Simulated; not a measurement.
# HfZnB5: from a guess to a relaxed structure, part 2 of 3

The task: take a trial cell of HfZnB5 to zero force and stress.

DFT PBE, scalar-relativistic, plane waves, PAW. The steps go on from the part before.

**3. Rough relaxation on the coarse mesh**

Input file input.yaml:

```yaml
crystal:
  lattice:
    - [3.75671854, 0.0, 0.0]
    - [0.0, 3.75671854, 0.0]
    - [0.0, 0.0, 4.27577708]
  atoms:
    - { symbol: Hf, position: [0.0, 0.0, 0.0] }
    - { symbol: Zn, position: [0.0, 0.0, 0.5] }
    - { symbol: B, position: [0.66510166, 0.66510166, 0.5] }
    - { symbol: B, position: [0.33489834, 0.33489834, 0.5] }
    - { symbol: B, position: [0.33489834, 0.66510166, 0.5] }
    - { symbol: B, position: [0.66510166, 0.33489834, 0.5] }
    - { symbol: B, position: [0.5, 0.5, 0.0] }
basis:
  ecutwfc: 420
kpoints:
  mp_grid: { grid: [4, 4, 4] }
hamiltonian:
  xc: pbe
scf:
  occupations: { method: gaussian, width: 0.1 }
  lower_state_search: "off"
output:
  forces: true
  stress: true
  eigenvalues: true
relax:
  adjacent_minimum: "off"
  f_tol: 0.04
  max_steps: 70
  cell: { stress_tol: 0.4 }
```

Run with:

```sh
$ dft run input.yaml --threads 1 --pin off --max-ram 2560MiB --backend cpu --events-out ev --progress --plain --runs-dir out
```

Log:

```text
Warning: RAYON_NUM_THREADS=1 ignored (pool sized by the plan → 1); use --threads N
Engine: dft, x86_64-unknown-linux-gnu
Pseudopotentials: kind: paw
Pseudopotential: Hf, paw, valence charge 26, recommended cutoff 420 eV (normal), Hf.paw
Pseudopotential: Zn, paw, valence charge 12, recommended cutoff 420 eV (normal), Zn.paw
Pseudopotential: B, paw, valence charge 3, recommended cutoff 420 eV (normal), B.paw
Functional definition: PBE
  parameter kappa = 0.804
  parameter beta = 0.06672455060314922
  exchange = pbe_x(kappa = kappa, mu = beta*pi^2/3)
  correlation = pbe_c(beta = beta)
Crystal: 7 atoms, lattice volume = 60.344 Å³
Basis set: ecut = 420 eV, 1191 PW (Γ), exchange–correlation on 54×54×60 points (8 copies of the dense FFT grid, shifted against one another)
Bands: 34, of which v1, the nominal top of the filled ones, is band 27 counted from 1 (26 counted from 0)
Symmetry: 16 space group operations
Space group: P4/mmm (ITA 123), of the structure as read, at distance tolerance 3.9e-5 Å
k-points: 18 of 64
Non-local potential: Hf, projectors of the file, l = 0: 3, l = 1: 2, l = 2: 2, l = 3: 3
Non-local potential: Zn, projectors of the file, l = 0: 2, l = 1: 2, l = 2: 3, l = 3: 1
Non-local potential: B, projectors of the file, l = 0: 2, l = 1: 2, l = 2: 1
PAW form: soft (Blöchl's): semilocal exchange-correlation on the pseudo side does not see the compensation charge
PAW one-centre angular grid: Hf, 590 points (default); XC on 64 Gauss nodes
PAW one-centre angular grid: Zn, 590 points (default); XC on 64 Gauss nodes
PAW one-centre angular grid: B, 110 points (default); XC on 64 Gauss nodes
Initial density: superposition of atomic densities (neutral atoms: chi_scale 0, normalization atom), corrected by the library's trained network
Initial wavefunctions: pseudopotential atomic-orbital guess
Functional: x = pbe(κ = 0.804, μ = 0.2195149727645171), c = pbe(β = 0.06672455060314922)
SCF iter   1: F=—  HF=-19793.947231 eV  |F-HF|=—  |Δ(HF+E_count)|=         —  Δρ=2.41e-2  dr2=4.48e-1  ethr=1.77e-3  ⟨swp⟩=5.6  Hψ=2709  notcnv=0
preconditioner: auto → Resta (q_TF=auto, 2.670 Å⁻¹)  ε∞=6.4  [insulator: Δε(μ)=0.108 eV  Ē_g=14.727 eV  σ=0.100 eV  W_gap=0.55  n_scr=18 (ndim 8)  ℏωp=34.1 eV  f_vac=0.000  D(μ)=2.21/eV (n_scr^D=18)  ε∞_Penn≈6.4]
SCF iter   2: F=—  HF=-19793.886692 eV  |F-HF|=—  |Δ(HF+E_count)|=   6.05e-2  Δρ=1.01e-2  dr2=1.19e-1  ethr=8.44e-4  ⟨swp⟩=2.0  Hψ=1046  notcnv=0  defer=25
preconditioner: auto → Kerker (q_TF=auto, 2.670 Å⁻¹)  [metal: Δε(μ)=0.035 eV  Ē_g=14.683 eV  σ=0.100 eV  W_gap=0.19  n_scr=18 (ndim 8)  ℏωp=34.1 eV  f_vac=0.000  D(μ)=2.99/eV (n_scr^D=28)]
SCF iter   3: F=—  HF=-19793.869744 eV  |F-HF|=—  |Δ(HF+E_count)|=   1.69e-2  Δρ=6.84e-3  dr2=2.63e-2  ethr=2.24e-4  ⟨swp⟩=2.0  Hψ=899  notcnv=0  defer=25
SCF iter   4: F=—  HF=-19793.862156 eV  |F-HF|=—  |Δ(HF+E_count)|=   7.59e-3  Δρ=1.31e-3  dr2=5.68e-4  ethr=4.95e-5  ⟨swp⟩=2.0  Hψ=900  notcnv=0  defer=26
SCF iter   5: F=—  HF=-19793.862402 eV  |F-HF|=—  |Δ(HF+E_count)|=   2.46e-4  Δρ=3.04e-4  dr2=3.96e-5  ethr=1.07e-6  ⟨swp⟩=2.3  Hψ=1036  notcnv=0  defer=31
SCF iter   6: F=—  HF=-19793.862373 eV  |F-HF|=—  |Δ(HF+E_count)|=   2.88e-5  Δρ=1.22e-4  dr2=1.09e-5  ethr=7.48e-8  ⟨swp⟩=2.7  Hψ=1064  notcnv=0  defer=33
SCF iter   7: F=—  HF=-19793.862361 eV  |F-HF|=—  |Δ(HF+E_count)|=   1.17e-5  Δρ=5.74e-5  dr2=1.65e-6  ethr=2.05e-8  ⟨swp⟩=2.8  Hψ=1056  notcnv=0  defer=34
SCF iter   8: F=—  HF=-19793.862362 eV  |F-HF|=—  |Δ(HF+E_count)|=   9.70e-7  Δρ=2.07e-5  dr2=2.45e-7  ethr=3.10e-9  ⟨swp⟩=2.2  Hψ=981  notcnv=0  defer=34
SCF iter   9: F=-19793.862362 eV  HF=-19793.862362 eV  |F-HF|=2.89e-9  |Δ(HF+E_count)|=   3.53e-8  Δρ=3.78e-6  dr2=1.01e-8  ethr=1.89e-10  ⟨swp⟩=10.4  Hψ=3029  notcnv=0
SCF 1 converged in 9 iterations: F = -19793.862362 eV  dr2 = 1.01e-8
relax step   1: F+E_penalty+E_count = -19793.86236230 eV  Δ(F+E_penalty+E_count) = +0.000e0 eV  max|allowed force component| = 1.551e1 eV/Å  Δτ_max = 0.0000 Å  P = +142.512 GPa  Ω = 60.344 Å³  (9 SCF iters, dr2 threshold 1.00e-7 eV, accepted)
Crystal: 7 atoms, lattice volume = 69.011 Å³
Basis set: ecut = 420 eV, 1343 PW (Γ), exchange–correlation on 54×54×60 points (8 copies of the dense FFT grid, shifted against one another)
Initial density: handed on by an earlier stage of this run
Initial wavefunctions: those handed on with the density
SCF iter   1: F=—  HF=-19804.641750 eV  |F-HF|=—  |Δ(HF+E_count)|=         —  Δρ=7.20e-2  dr2=7.89e0  ethr=3.10e-3  ⟨swp⟩=7.7  Hψ=2709  notcnv=0
preconditioner: auto → Kerker (q_TF=auto, 2.611 Å⁻¹)  [metal: Δε(μ)=0.036 eV  Ē_g=11.718 eV  σ=0.100 eV  W_gap=0.20  n_scr=18 (ndim 8)  ℏωp=30.0 eV  f_vac=0.000  D(μ)=3.20/eV (n_scr^D=28)]
SCF iter   2: F=—  HF=-19803.567760 eV  |F-HF|=—  |Δ(HF+E_count)|=    1.07e0  Δρ=4.12e-2  dr2=3.05e0  ethr=3.10e-3  ⟨swp⟩=2.5  Hψ=1029  notcnv=0  defer=29
SCF iter   3: F=—  HF=-19803.136330 eV  |F-HF|=—  |Δ(HF+E_count)|=   4.31e-1  Δρ=2.47e-2  dr2=3.13e-1  ethr=3.10e-3  ⟨swp⟩=2.8  Hψ=1092  notcnv=0  defer=30
SCF iter   4: F=—  HF=-19802.965701 eV  |F-HF|=—  |Δ(HF+E_count)|=   1.71e-1  Δρ=7.80e-3  dr2=2.80e-2  ethr=5.91e-4  ⟨swp⟩=2.8  Hψ=1178  notcnv=0  defer=32
SCF iter   5: F=—  HF=-19802.964688 eV  |F-HF|=—  |Δ(HF+E_count)|=   1.01e-3  Δρ=1.83e-3  dr2=5.93e-3  ethr=5.29e-5  ⟨swp⟩=2.1  Hψ=842  notcnv=0  defer=32
SCF iter   6: F=—  HF=-19802.963792 eV  |F-HF|=—  |Δ(HF+E_count)|=   8.96e-4  Δρ=6.68e-4  dr2=6.22e-4  ethr=1.12e-5  ⟨swp⟩=2.0  Hψ=891  notcnv=0  defer=32
SCF iter   7: F=—  HF=-19802.963737 eV  |F-HF|=—  |Δ(HF+E_count)|=   5.51e-5  Δρ=2.93e-4  dr2=7.42e-5  ethr=1.17e-6  ⟨swp⟩=2.1  Hψ=983  notcnv=0  defer=33
SCF iter   8: F=—  HF=-19802.963739 eV  |F-HF|=—  |Δ(HF+E_count)|=   2.47e-6  Δρ=1.48e-4  dr2=9.10e-6  ethr=1.40e-7  ⟨swp⟩=2.0  Hψ=943  notcnv=0  defer=33
SCF iter   9: F=—  HF=-19802.963741 eV  |F-HF|=—  |Δ(HF+E_count)|=   1.62e-6  Δρ=3.04e-5  dr2=7.26e-7  ethr=1.72e-8  ⟨swp⟩=2.0  Hψ=946  notcnv=0  defer=33
SCF iter  10: F=-19802.963741 eV  HF=-19802.963741 eV  |F-HF|=1.15e-9  |Δ(HF+E_count)|=   4.51e-7  Δρ=8.37e-6  dr2=3.62e-8  ethr=1.32e-9  ⟨swp⟩=11.1  Hψ=2905  notcnv=0
SCF 2 converged in 10 iterations: F = -19802.963741 eV  dr2 = 3.62e-8
relax step   2: F+E_penalty+E_count = -19802.96374050 eV  Δ(F+E_penalty+E_count) = -9.101e0 eV  max|allowed force component| = 6.637e0 eV/Å  Δτ_max = 0.0531 Å  P = +73.493 GPa  Ω = 69.011 Å³  energy of the carried Pulay correction = -1.770e-2 eV  (10 SCF iters, dr2 threshold 7.00e-7 eV, accepted)
Crystal: 7 atoms, lattice volume = 78.012 Å³
Basis set: ecut = 420 eV, 1527 PW (Γ), exchange–correlation on 54×54×60 points (8 copies of the dense FFT grid, shifted against one another)
SCF iter   1: F=—  HF=-19807.922305 eV  |F-HF|=—  |Δ(HF+E_count)|=         —  Δρ=5.37e-2  dr2=5.09e0  ethr=3.10e-3  ⟨swp⟩=7.6  Hψ=2656  notcnv=0
preconditioner: auto → Kerker (q_TF=auto, 2.558 Å⁻¹)  [metal: Δε(μ)=0.076 eV  Ē_g=11.160 eV  σ=0.100 eV  W_gap=0.41  n_scr=26 (ndim 8)  ℏωp=28.2 eV  f_vac=0.000  D(μ)=3.11/eV (n_scr^D=26)]
SCF iter   2: F=—  HF=-19807.093158 eV  |F-HF|=—  |Δ(HF+E_count)|=   8.29e-1  Δρ=1.62e-2  dr2=3.12e-1  ethr=3.10e-3  ⟨swp⟩=2.4  Hψ=1101  notcnv=0  defer=31
SCF iter   3: F=—  HF=-19807.005877 eV  |F-HF|=—  |Δ(HF+E_count)|=   8.73e-2  Δρ=8.07e-3  dr2=7.00e-2  ethr=5.90e-4  ⟨swp⟩=2.1  Hψ=951  notcnv=0  defer=32
SCF iter   4: F=—  HF=-19806.989686 eV  |F-HF|=—  |Δ(HF+E_count)|=   1.62e-2  Δρ=4.19e-3  dr2=1.72e-2  ethr=1.32e-4  ⟨swp⟩=2.1  Hψ=1035  notcnv=0  defer=32
SCF iter   5: F=—  HF=-19806.987103 eV  |F-HF|=—  |Δ(HF+E_count)|=   2.58e-3  Δρ=1.54e-3  dr2=1.34e-3  ethr=3.24e-5  ⟨swp⟩=2.0  Hψ=990  notcnv=0  defer=32
SCF iter   6: F=—  HF=-19806.986212 eV  |F-HF|=—  |Δ(HF+E_count)|=   8.90e-4  Δρ=6.35e-4  dr2=3.45e-4  ethr=2.52e-6  ⟨swp⟩=2.1  Hψ=1053  notcnv=0  defer=32
SCF iter   7: F=—  HF=-19806.986272 eV  |F-HF|=—  |Δ(HF+E_count)|=   5.95e-5  Δρ=1.99e-4  dr2=4.07e-5  ethr=6.52e-7  ⟨swp⟩=2.2  Hψ=1018  notcnv=0  defer=32
SCF iter   8: F=—  HF=-19806.986265 eV  |F-HF|=—  |Δ(HF+E_count)|=   7.13e-6  Δρ=7.90e-5  dr2=5.24e-6  ethr=7.68e-8  ⟨swp⟩=2.0  Hψ=1047  notcnv=0  defer=32
SCF iter   9: F=-19806.986265 eV  HF=-19806.986265 eV  |F-HF|=2.58e-8  |Δ(HF+E_count)|=   4.16e-7  Δρ=1.60e-5  dr2=1.94e-7  ethr=1.32e-9  ⟨swp⟩=8.9  Hψ=3220  notcnv=0
SCF 3 converged in 9 iterations: F = -19806.986265 eV  dr2 = 1.94e-7
relax step   3: F+E_penalty+E_count = -19806.98626499 eV  Δ(F+E_penalty+E_count) = -4.023e0 eV  max|allowed force component| = 2.170e0 eV/Å  Δτ_max = 0.0386 Å  P = +33.486 GPa  Ω = 78.012 Å³  energy of the carried Pulay correction = -3.375e-2 eV  (9 SCF iters, dr2 threshold 7.00e-7 eV, accepted)
[... from here on, the SCF cycles and remarks between the steps are left out ...]
relax step   4: F+E_penalty+E_count = -19808.38311671 eV  Δ(F+E_penalty+E_count) = -1.397e0 eV  max|allowed force component| = 4.789e-1 eV/Å  Δτ_max = 0.0178 Å  P = +8.417 GPa  Ω = 88.173 Å³  energy of the carried Pulay correction = -4.958e-2 eV  (9 SCF iters, dr2 threshold 7.00e-7 eV, accepted)
relax step   5: F+E_penalty+E_count = -19808.51181490 eV  Δ(F+E_penalty+E_count) = -1.287e-1 eV  max|allowed force component| = 6.160e-2 eV/Å  Δτ_max = 0.0049 Å  P = +1.361 GPa  Ω = 92.068 Å³  energy of the carried Pulay correction = -5.511e-2 eV  (8 SCF iters, dr2 threshold 7.00e-7 eV, accepted)
relax step   6: F+E_penalty+E_count = -19808.51616465 eV  Δ(F+E_penalty+E_count) = -4.350e-3 eV  max|allowed force component| = 1.061e-2 eV/Å  Δτ_max = 0.0005 Å  P = +0.057 GPa  Ω = 92.811 Å³  energy of the carried Pulay correction = -5.613e-2 eV  (6 SCF iters, dr2 threshold 7.00e-7 eV, accepted)
relax step   7: F+E_penalty+E_count = -19808.77558613 eV  Δ(F+E_penalty+E_count) = -2.594e-1 eV  max|allowed force component| = 8.296e-3 eV/Å  Δτ_max = 0.0000 Å  P = +3.272 GPa  Ω = 92.811 Å³  stress off target by 3.79e0 GPa  SCF on the basis re-selected at this cell (its energy is not comparable with the rows above)  (9 SCF iters)
relax step   8: F+E_penalty+E_count = -19808.78148664 eV  Δ(F+E_penalty+E_count) = -5.901e-3 eV  max|allowed force component| = 4.226e-1 eV/Å  Δτ_max = 0.0186 Å  P = +0.323 GPa  Ω = 95.965 Å³  energy of the carried Pulay correction = -3.591e-3 eV  (7 SCF iters, dr2 threshold 7.00e-7 eV, accepted)
relax step   9: F+E_penalty+E_count = -19808.80104734 eV  Δ(F+E_penalty+E_count) = -1.956e-2 eV  max|allowed force component| = 5.603e-2 eV/Å  Δτ_max = 0.0126 Å  P = +0.277 GPa  Ω = 95.450 Å³  energy of the carried Pulay correction = -2.953e-3 eV  (6 SCF iters, dr2 threshold 7.00e-7 eV, accepted)
relax step  10: F+E_penalty+E_count = -19808.80149606 eV  Δ(F+E_penalty+E_count) = -4.487e-4 eV  max|allowed force component| = 8.639e-4 eV/Å  Δτ_max = 0.0019 Å  P = +0.007 GPa  Ω = 95.665 Å³  energy of the carried Pulay correction = -3.181e-3 eV  (7 SCF iters, dr2 threshold 5.22e-7 eV, accepted)
iter 1 solved again at ethr=1.69e-7 eV; its pass at ethr=3.10e-3 eV (dr2=8.95e-5 eV) is discarded
SCF iter   1: F=—  HF=-19808.804390 eV  |F-HF|=—  |Δ(HF+E_count)|=         —  Δρ=2.10e-4  dr2=1.52e-6  ethr=1.69e-7  ⟨swp⟩=3.2  Hψ=3922  notcnv=0
preconditioner: auto → Kerker (q_TF=auto, 2.473 Å⁻¹)  [metal: Δε(μ)=0.008 eV  Ē_g=10.162 eV  σ=0.100 eV  W_gap=0.05  n_scr=26 (ndim 8)  ℏωp=25.5 eV  f_vac=0.000  D(μ)=4.41/eV (n_scr^D=32)]
SCF iter   2: F=—  HF=-19808.804627 eV  |F-HF|=—  |Δ(HF+E_count)|=   2.36e-4  Δρ=1.09e-4  dr2=5.19e-7  ethr=2.86e-9  ⟨swp⟩=2.2  Hψ=1086  notcnv=0
SCF iter   3: F=—  HF=-19808.804683 eV  |F-HF|=—  |Δ(HF+E_count)|=   5.67e-5  Δρ=4.85e-5  dr2=9.68e-8  ethr=9.79e-10  ⟨swp⟩=3.0  Hψ=1198  notcnv=0
iter 4 did not close the SCF: its close was put off for the readings that it lacked (scf_convergence_deferred on its scf_iter line)
SCF iter   4: F=-19808.804697 eV  HF=-19808.804697 eV  |F-HF|=5.40e-9  |Δ(HF+E_count)|=   1.40e-5  Δρ=2.09e-6  dr2=4.15e-9  ethr=1.83e-10  ⟨swp⟩=2.0  Hψ=1015  notcnv=0
iter 5 did not close the SCF: its close was put off for the readings that it lacked (scf_convergence_deferred on its scf_iter line)
SCF iter   5: F=-19808.804697 eV  HF=-19808.804697 eV  |F-HF|=2.67e-9  |Δ(HF+E_count)|=   8.36e-9  Δρ=1.97e-6  dr2=2.44e-9  ethr=7.82e-12  ⟨swp⟩=2.0  Hψ=860  notcnv=0
SCF iter   6: F=-19808.804697 eV  HF=-19808.804697 eV  |F-HF|=1.91e-9  |Δ(HF+E_count)|=   2.41e-9  Δρ=7.18e-7  dr2=3.47e-10  ethr=4.60e-12  ⟨swp⟩=3.6  Hψ=2498  notcnv=0
SCF 11 converged in 6 iterations: F = -19808.804697 eV  dr2 = 3.47e-10
relax step  11: F+E_penalty+E_count = -19808.80469718 eV  Δ(F+E_penalty+E_count) = -3.201e-3 eV  max|allowed force component| = 5.795e-4 eV/Å  Δτ_max = 0.0000 Å  P = +0.005 GPa  Ω = 95.665 Å³  stress off target by 2.88e-2 GPa  SCF on the basis re-selected at this cell (its energy is not comparable with the rows above)  (6 SCF iters)
basis re-selected at this cell: Δ(F+E_penalty+E_count) = -3.201e-3 eV, ΔP = -0.002 GPa vs the last step (what re-selecting the basis moved, of the pressure what is left beyond the Pulay correction that the steps carried, after the strain that the cell walked since its last selection, with what the two solves' SCF thresholds leave and, on support functions, any second-order correction that the steps lacked; it is no measure of the basis error at this ecutwfc). This SCF's stress stands 2.88e-2 GPa from its target on what of the cell is left free (relax.cell.stress_tol is 4.00e-1 GPa) and its largest allowed force component is 5.79e-4 eV/Å (relax.f_tol is 4.00e-2 eV/Å): within both
SCF converged after 6 iterations
Free energy (F): -19808.804697 eV
Harris-Foulkes:  -19808.804697 eV  (|F-HF|=1.91e-9)
Internal energy: -19808.782629 eV  (E = F + TS)
E sigma→0 (E₀):  -19808.793663 eV
Entropy (-TS):   -0.022068 eV (-3.153 meV/atom)
Fermi energy:    9.000487 eV
--- Per-component energies (eV) ---
  E_band       = -205.255821
  E_kinetic    = 766.824734
  E_local      = -9409.586185  (includes V_loc(G=0)·N_el)
  E_nonlocal   = -579.906574
  E_hartree    = 4235.938398
  E_xc         = -590.242498
  E_vxc        = -498.533698  (∫ρ·V_xc dr)
  E_paw        = -9130.494697  (= ΣΔE_a)
  E_vpaw       = 1044.068358  (= ΣTr[D̂ρ^β])
  E_aug_tail   = -0.000351  (compensation charges beyond the density's cutoff)
  E_ewald      = -5101.315456
  E_smearing   = -0.022068  (= −TS)
  E_closure    = -0.000000  (closes the sum)
  Σ components = -19808.804697   (vs F -19808.804697, Δ=0.00e0)
--- Forces (eV/Å), atoms counted from 1 ---
  atom   1  Hf     0.00000000     0.00000000    -0.00000000
  atom   2  Zn     0.00000000    -0.00000000     0.00000000
  atom   3  B     -0.00057946    -0.00057946     0.00000000
  atom   4  B      0.00057946     0.00057946    -0.00000000
  atom   5  B      0.00057946    -0.00057946    -0.00000000
  atom   6  B     -0.00057946     0.00057946     0.00000000
  atom   7  B     -0.00000000     0.00000000    -0.00000000
  max |Σ_I F_I| component: 4.16e-17 eV/Å
--- Stress (GPa, compression-positive) ---
       -0.007198      -0.000000      -0.000000
       -0.000000      -0.007198      -0.000000
       -0.000000      -0.000000       0.028782
  P = ⅓ Tr σ = 0.0048 GPa (0.048 kbar)
--- Band table (eV; the first three rows and the last of 18) ---
  k-point 0: bands = ["-54.4449", "-23.0281", "-23.0281", "-23.0082", "-4.4593", "-4.4593", "-4.4286", "-4.4102", "-4.3866", "-4.3866", "-4.3783", "-2.8605", "-0.0255", "0.0520", "0.4405", "0.4405", "0.4474", "1.6808", "4.0416", "4.0416", "4.0813", "4.6432", "5.7721", "8.4428", "8.4428", "9.2845", "9.2845", "9.7837", "9.8518", "10.5823", "10.5823", "10.8690", "11.9643", "12.6082"]
  k-point 1: bands = ["-54.4447", "-23.0283", "-23.0283", "-23.0198", "-4.4593", "-4.4593", "-4.4289", "-4.4105", "-4.3885", "-4.3885", "-4.3869", "-2.7154", "-0.0226", "0.1989", "0.4521", "0.4851", "0.4851", "1.9371", "2.5362", "4.0242", "4.0242", "5.8710", "6.5698", "8.0306", "8.0306", "9.0904", "9.0904", "9.4429", "9.7026", "9.9715", "10.9689", "11.1921", "11.1921", "12.4306"]
  k-point 2: bands = ["-54.4445", "-23.0314", "-23.0285", "-23.0285", "-4.4593", "-4.4593", "-4.4292", "-4.4108", "-4.3950", "-4.3904", "-4.3904", "-2.5539", "-0.0197", "0.3435", "0.4569", "0.5316", "0.5316", "1.6271", "2.5475", "3.9982", "3.9982", "5.9837", "6.8102", "7.9339", "7.9339", "8.5893", "8.5893", "9.1133", "10.1251", "10.4305", "11.1913", "11.3409", "11.9897", "12.1133"]
  k-point 17: bands = ["-54.4444", "-23.0355", "-23.0355", "-23.0299", "-4.4593", "-4.4593", "-4.4279", "-4.4124", "-4.3944", "-4.3909", "-4.3909", "-1.6407", "0.1670", "0.1738", "0.5055", "0.5055", "0.6637", "1.7787", "1.7787", "2.3530", "2.7332", "6.3651", "7.1314", "7.1314", "9.0713", "9.4182", "9.4182", "10.2888", "10.3383", "10.6295", "11.1582", "11.6010", "12.1760", "12.3058"]
--- Relaxed structure (9 steps of the walk, 9 accepted, 2 SCFs on fresh bases) ---
  F+E_penalty+E_count = -19808.80469718 eV   max|allowed force component| = 5.795e-4 eV/Å   (the final SCF, on the basis selected at the relaxed cell)
  cell:  # Å, volume = 95.6646 Å³
    - [4.433916238702594, 6.270239559116384e-33, 0.0]
    - [1.843170856380109e-33, 4.433916238702594, 0.0]
    - [0.0, 0.0, 4.866047977418283]
  atoms:
    - { symbol: Hf, position: [-4.0198346620017847e-19, -1.339944887333924e-19, 0.0] }
    - { symbol: Zn, position: [-4.0198346620017727e-19, -1.339944887333921e-19, 0.5] }
    - { symbol: B, position: [0.6859630562565964, 0.6859630562565964, 0.5] }
    - { symbol: B, position: [0.3140369437434035, 0.3140369437434035, 0.5] }
    - { symbol: B, position: [0.3140369437434035, 0.6859630562565964, 0.5] }
    - { symbol: B, position: [0.6859630562565964, 0.3140369437434035, 0.5] }
    - { symbol: B, position: [0.49999999999999994, 0.49999999999999994, 0.0] }
```

Wall time 96 s (1 thread of Intel Xeon at 2.50GHz (Skylake/Cascade Lake), shared host); peak memory 0.43 GiB.

Relaxation path:

```
step  E - E(step 1) (eV/cell)  largest force component (eV/Å)  pressure (GPa)  volume (Å³)
   1                   0.0000                         15.5073          142.51        60.34
   2                  -9.1014                          6.6371           73.49        69.01
   3                 -13.1239                          2.1705           33.49        78.01
   4                 -14.5208                          0.4789            8.42        88.17
   5                 -14.6495                          0.0616            1.36        92.07
   6                 -14.6538                          0.0106            0.06        92.81
   7                 -14.9132                          0.0083            3.27        92.81
   8                 -14.9191                          0.4226            0.32        95.97
   9                 -14.9387                          0.0560            0.28        95.45
  10                 -14.9391                          0.0009            0.01        95.66
  11                 -14.9423                          0.0006            0.00        95.66
```

Step 1 is the start. Steps 7, 11 each repeat the geometry before them on a plane-wave basis chosen anew, so the energy can jump there without any move.

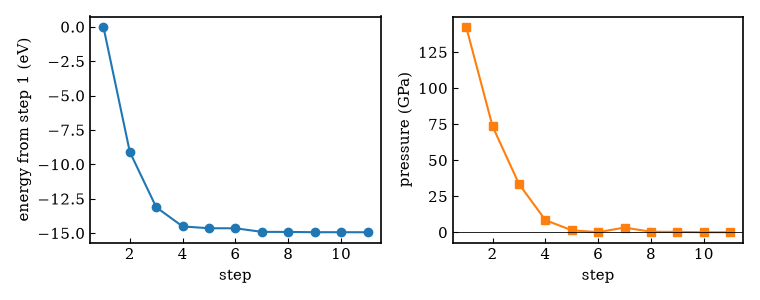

Energy and pressure along the relaxation.

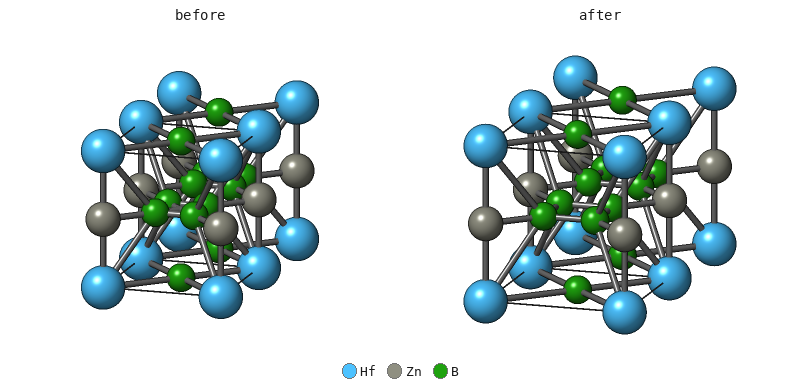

The structure before (left) and after (right) the relaxation, drawn at the same scale.

|  | before | after | change |
| --- | --- | --- | --- |
| a (Å) | 3.757 | 4.434 | +18.0 % |
| b (Å) | 3.757 | 4.434 | +18.0 % |
| c (Å) | 4.276 | 4.866 | +13.8 % |
| volume (Å³/atom) | 8.62 | 13.67 | +58.5 % |
| shortest distance (Å) | 1.240 | 1.649 | +32.9 % |
| space group (0.01 Å) | P4/mmm | P4/mmm | same |

Forces and stress were held to the start's 16 operations: a distortion of lower symmetry was not tested.

(Continued in part 3 of 3.)
